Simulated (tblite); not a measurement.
# Geometry relaxation of CH5AsGeN2

- system: CH5AsGeN2, SMILES N#[C][GeH]([NH2])[AsH2]
- method: GFN2-xTB, R-SCC (tblite 0.8.0)

The geometry comes from this level: GFN2-xTB.

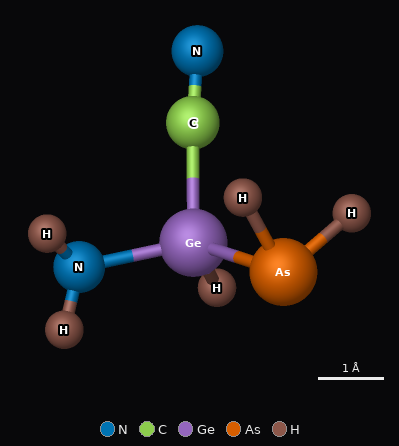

The starting structure (ball-and-stick view, seen at a tilt). Sticks mark near contacts.

## Key numbers

```json
{"quantity": "outcome", "value": "converged"}
{"quantity": "total energy", "value": "−14.779106 hartree"}
{"quantity": "largest force", "value": "0.018 eV/Å"}
{"quantity": "dipole moment", "value": "4.47 D"}
{"quantity": "hardware", "value": "1 thread of Intel Xeon @ 2.50GHz (Skylake/Cascade Lake), 189 GiB of memory available, shared host"}
{"quantity": "wall time", "value": "4.3 s"}
{"quantity": "peak memory", "value": "0.11 GiB"}
```

## Remarks

Settings chosen away from the usual ones: fmax.

## Input (script.py)
```python
"""GFN2-xTB geometry optimisation with ASE"""
import json
import numpy as np
from ase import Atoms
from ase.units import Bohr
from tblite.ase import TBLite
from ase.units import Hartree
from ase.units import Debye
from ase.optimize import LBFGS

mol = Atoms(["N", "C", "Ge", "N", "As", "H", "H", "H", "H", "H"], positions=Bohr * np.array([
    [3.389394, -2.366126, 3.685892],
    [1.735581, -1.647822, 2.489450],
    [-0.971281, -0.168998, 0.526704],
    [-1.419695, -2.467264, -2.017453],
    [-0.072868, 4.132831, -0.758120],
    [-3.290429, -0.568052, 2.188586],
    [0.079746, -2.771113, -3.163553],
    [-2.954190, -2.192668, -3.124360],
    [0.994790, 4.741701, 1.791517],
    [2.508970, 3.307531, -1.618664],
]))
start = mol.get_positions()

mol.calc = TBLite(method="GFN2-xTB", charge=0, multiplicity=1, verbosity=0)
opt = LBFGS(mol, trajectory="opt.traj", logfile="-")
done = opt.run(fmax=0.02, steps=400)
print("converged:", done, "after", opt.nsteps, "steps")
print(f"Energy: {mol.get_potential_energy() / Hartree:.6f} Eh")
print(f"Dipole: {np.linalg.norm(mol.get_dipole_moment()) / Debye:.4f} D")
print("Charges:", np.round(mol.get_charges(), 4))
print("Final positions (angstrom):")
for a in mol:
    print(f"{a.symbol:<2} {a.x:12.6f} {a.y:12.6f} {a.z:12.6f}")
print(f"largest displacement {np.linalg.norm(mol.positions - start, axis=1).max():.4f} angstrom")
json.dump(dict(energy=mol.get_potential_energy(), forces=mol.get_forces().tolist(), dipole=mol.get_dipole_moment().tolist(), charges=mol.get_charges().tolist(),
               symbols=mol.get_chemical_symbols(), start=start.tolist(), final=mol.positions.tolist(), success=bool(done)), open("results.json", "w"))
```

Command:
```bash
python script.py
```

## The program's output
```
Step     Time          Energy          fmax
LBFGS:    0 19:01:34     -402.159883        0.029200
LBFGS:    1 19:01:34     -402.159906        0.020184
LBFGS:    2 19:01:34     -402.159924        0.020526
LBFGS:    3 19:01:34     -402.159928        0.056339
LBFGS:    4 19:01:34     -402.159949        0.017518
converged: True after 4 steps
Energy: -14.779106 Eh
Dipole: 4.4651 D
Charges: [-0.2077  0.0456  0.1788 -0.3818  0.1199 -0.0337  0.1604  0.1574 -0.0183
 -0.0206]
Final positions (angstrom):
N      1.794326    -1.252547     1.948976
C      0.918158    -0.871135     1.317952
Ge    -0.515688    -0.090787     0.278447
N     -0.751212    -1.305583    -1.067469
As    -0.038169     2.186910    -0.401493
H     -1.741939    -0.300246     1.157975
H      0.042546    -1.466437    -1.673596
H     -1.562595    -1.160130    -1.652754
H      0.526608     2.509566     0.948273
H      1.327975     1.750399    -0.856311
largest displacement 0.0022 angstrom
```

## Trajectory as extended XYZ (Å, eV, eV/Å), 5 frames, from step=0 to step=4
```
10
Properties=species:S:1:pos:R:3:forces:R:3 step=0 energy=-402.15988
N     1.7936   -1.2521    1.9505    0.0058  -0.0042  -0.0118
C     0.9184   -0.8720    1.3174    0.0003   0.0072   0.0068
Ge   -0.5140   -0.0894    0.2787   -0.0213  -0.0190  -0.0063
N    -0.7513   -1.3056   -1.0676   -0.0193   0.0077  -0.0026
As   -0.0386    2.1870   -0.4012    0.0043   0.0008  -0.0051
H    -1.7412   -0.3006    1.1582   -0.0025   0.0039  -0.0029
H     0.0422   -1.4664   -1.6741    0.0078  -0.0010  -0.0002
H    -1.5633   -1.1603   -1.6533    0.0213  -0.0007   0.0164
H     0.5264    2.5092    0.9480    0.0023   0.0036   0.0036
H     1.3277    1.7503   -0.8566    0.0012   0.0017   0.0022
10
Properties=species:S:1:pos:R:3:forces:R:3 step=1 energy=-402.15991
N     1.7937   -1.2522    1.9503    0.0089  -0.0050  -0.0094
C     0.9184   -0.8719    1.3175   -0.0049   0.0082   0.0026
Ge   -0.5143   -0.0897    0.2786   -0.0153  -0.0128  -0.0032
N    -0.7516   -1.3055   -1.0676    0.0100  -0.0004   0.0020
As   -0.0385    2.1870   -0.4012    0.0034  -0.0004  -0.0030
H    -1.7413   -0.3005    1.1581   -0.0048   0.0031  -0.0016
H     0.0423   -1.4664   -1.6741   -0.0017   0.0006   0.0069
H    -1.5630   -1.1603   -1.6531    0.0009   0.0024   0.0015
H     0.5264    2.5093    0.9481    0.0017   0.0030   0.0023
H     1.3277    1.7503   -0.8565    0.0020   0.0012   0.0019
10
Properties=species:S:1:pos:R:3:forces:R:3 step=2 energy=-402.15992
N     1.7939   -1.2523    1.9500   -0.0058   0.0022  -0.0196
C     0.9183   -0.8717    1.3176    0.0075   0.0009   0.0111
Ge   -0.5148   -0.0901    0.2785   -0.0061  -0.0023   0.0014
N    -0.7515   -1.3054   -1.0676    0.0127  -0.0055   0.0037
As   -0.0384    2.1870   -0.4014    0.0018  -0.0020   0.0000
H    -1.7414   -0.3004    1.1581   -0.0083   0.0016   0.0001
H     0.0423   -1.4664   -1.6739    0.0004   0.0001   0.0054
H    -1.5628   -1.1603   -1.6529   -0.0061   0.0027  -0.0041
H     0.5265    2.5093    0.9482    0.0007   0.0021   0.0003
H     1.3278    1.7503   -0.8565    0.0031   0.0003   0.0017
10
Properties=species:S:1:pos:R:3:forces:R:3 step=3 energy=-402.15993
N     1.7941   -1.2524    1.9492    0.0401  -0.0167   0.0144
C     0.9184   -0.8713    1.3180   -0.0445   0.0210  -0.0274
Ge   -0.5156   -0.0908    0.2784    0.0110   0.0118   0.0107
N    -0.7513   -1.3055   -1.0675    0.0044  -0.0107   0.0026
As   -0.0382    2.1870   -0.4015   -0.0007  -0.0041   0.0043
H    -1.7417   -0.3003    1.1580   -0.0131  -0.0007   0.0022
H     0.0424   -1.4664   -1.6737    0.0067  -0.0012   0.0008
H    -1.5626   -1.1602   -1.6527   -0.0077   0.0013  -0.0063
H     0.5266    2.5095    0.9483   -0.0008   0.0006  -0.0026
H     1.3279    1.7504   -0.8563    0.0046  -0.0012   0.0014
10
Properties=species:S:1:pos:R:3:forces:R:3 step=4 energy=-402.15995
N     1.7943   -1.2526    1.9490    0.0011   0.0006  -0.0134
C     0.9182   -0.8711    1.3179   -0.0032   0.0020   0.0020
Ge   -0.5157   -0.0908    0.2784    0.0081   0.0128   0.0088
N    -0.7512   -1.3056   -1.0675   -0.0002  -0.0092   0.0005
As   -0.0382    2.1869   -0.4015   -0.0006  -0.0039   0.0041
H    -1.7419   -0.3003    1.1580   -0.0122  -0.0007   0.0017
H     0.0425   -1.4664   -1.6736    0.0064  -0.0011   0.0008
H    -1.5626   -1.1601   -1.6527   -0.0029   0.0003  -0.0034
H     0.5266    2.5096    0.9483   -0.0009   0.0005  -0.0026
H     1.3280    1.7504   -0.8563    0.0044  -0.0014   0.0015
```

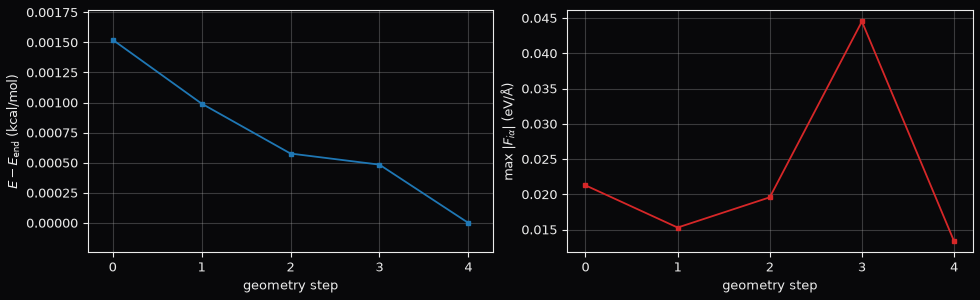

Progress of the relaxation, step by step (steps are counted from 0). Over 4 geometry steps the energy falls by next to nothing (0.0 kcal/mol). The largest force component goes from 0.021 to 0.013 eV/Å. No atom moves by more than 0.005 Å after the best rigid fit.

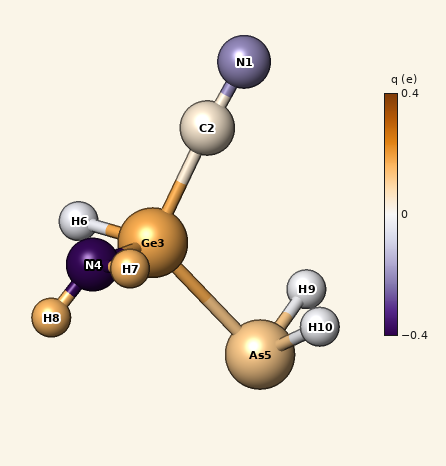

Mulliken charges, as the colour of each atom (ball-and-stick view, seen at a tilt; atoms are numbered from 1 in the order of the input). By element: N −0.38 to −0.21, C +0.05, Ge +0.18, As +0.12 and H −0.03 to +0.16 e.
